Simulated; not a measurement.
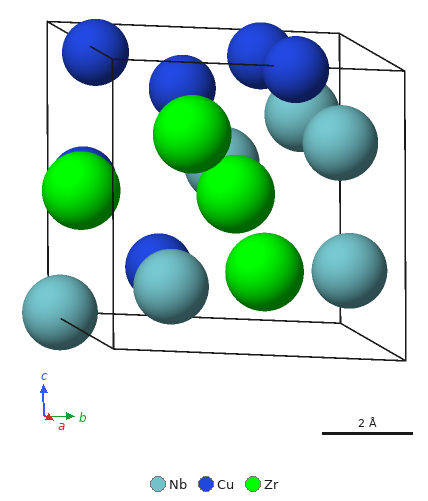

Starting frame of a dynamics run of an amorphous cell of composition Zr2Nb3Cu3 (16 atoms in the cell). It starts from the last geometry of an earlier run, with fresh velocities. Style: spheres-only. Shown: the simulation cell, slightly off an axis.

The calculation used an electronic-structure code, DFT PBE, scalar-relativistic, plane waves, PAW.

The input:
```yaml
crystal:
  lattice:
    - [6.818584, 0.052106, -0.054308]
    - [0.052106, 6.647963, -0.214905]
    - [-0.054308, -0.214905, 6.486144]
  atoms:
    - { symbol: Nb, position: [0.8136485702, 0.8499491922, 0.2804447563] }
    - { symbol: Nb, position: [0.0410568373, 0.5870904364, 0.537710882] }
    - { symbol: Nb, position: [0.8047412397, 0.8222888404, 0.719265373] }
    - { symbol: Nb, position: [0.0807223079, 0.0224955086, 0.0074778563] }
    - { symbol: Nb, position: [0.3124340705, 0.8021011686, 0.7530504238] }
    - { symbol: Nb, position: [0.7972192157, 0.2429449389, 0.1986874451] }
    - { symbol: Cu, position: [0.3031040172, 0.3940155339, 0.8250675358] }
    - { symbol: Cu, position: [0.0415768199, 0.1116942058, 0.4634890347] }
    - { symbol: Cu, position: [0.6110768126, 0.5938479049, 0.9854545922] }
    - { symbol: Cu, position: [0.3383614669, 0.3032913416, 0.2096674168] }
    - { symbol: Cu, position: [0.9370347764, 0.6408787076, 0.9822580666] }
    - { symbol: Cu, position: [0.5678197709, 0.0384422407, 0.9689347204] }
    - { symbol: Zr, position: [0.4243144622, 0.0196385323, 0.4725672718] }
    - { symbol: Zr, position: [0.8429316881, 0.3069806091, 0.7329667961] }
    - { symbol: Zr, position: [0.2906069344, 0.6760222355, 0.201183132] }
    - { symbol: Zr, position: [0.5564686818, 0.518879212, 0.4978012522] }
  symmetry: { detect: false }
basis:
  ecutwfc: 420
  xc_grid: 1
kpoints:
  mp_grid: { grid: [1, 1, 1], shift: [0.25, 0.25, 0.25] }
hamiltonian:
  xc: pbe
scf:
  occupations: { method: fermi_dirac, width: 0.1034 }
  lower_state_search: "off"
  convergence: { dr2_threshold: 1.0e-05 }
output:
  forces: true
  stress: true
md:
  timestep: 3.0
  n_steps: 105
  ensemble: nvt_langevin
  friction: 0.03
  temperature: 1200.0
  initial_velocities: maxwell_boltzmann
  seed: 29180
```

Launched with:
```bash
dft run input.yaml --threads 2 --pin off --max-ram 5120MiB --backend cpu --events-out ev --progress --plain --runs-dir out
```

Predict how the run goes.

Over the second half the temperature averages 1369 K (spread ±291 K). The potential energy in the second half lies on average 154 meV per atom below the first frame. The first frame is far from relaxed (forces up to 3.7 eV/Å), so much of the motion is the structure settling. The mean pressure there is −1.9 GPa. Root-mean-square distances from the starting positions over the second half, with the common drift of all atoms taken out: Cu 0.45 Å, Zr 0.45 Å, Nb 0.40 Å. Against the typical shortest distance between atoms in the first frame, about 2.5 Å these are large excursions, but over 315 fs one can't yet tell strong vibration from the start of diffusion.

Along the run (each row but the first and the last is the mean over the interval that it begins):

| time (fs) | potential energy (meV/atom) | T (K) | p (GPa) |
| --- | --- | --- | --- |
| 0.0 | 0.0 | 1125 | 2.0 |
| 51.0 | -95.9 | 1218 | -0.5 |
| 102.0 | -111.0 | 1074 | -0.3 |
| 153.0 | -141.0 | 1093 | -0.7 |
| 204.0 | -154.6 | 1301 | -1.8 |
| 255.0 | -163.5 | 1644 | -2.8 |
| 306.0 | -155.6 | 1438 | -3.1 |

The paths of the atoms:

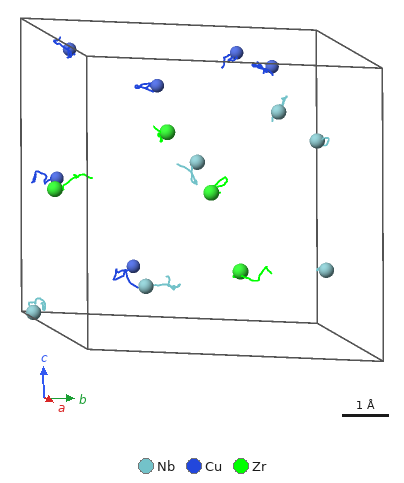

Limits of the set-up: the k-point mesh may be coarse for a cell with partly filled bands; the periodic images lie only 6.5 Å apart, so the values are limited by the cell's size.

Timing: the PBE dynamics run behind this (16 atoms in its input) took 4.5 min on 2 threads of Intel Xeon Platinum 8259CL (Skylake/Cascade Lake), with a peak memory of 0.65 GiB. The host was shared, and the program was a development build.
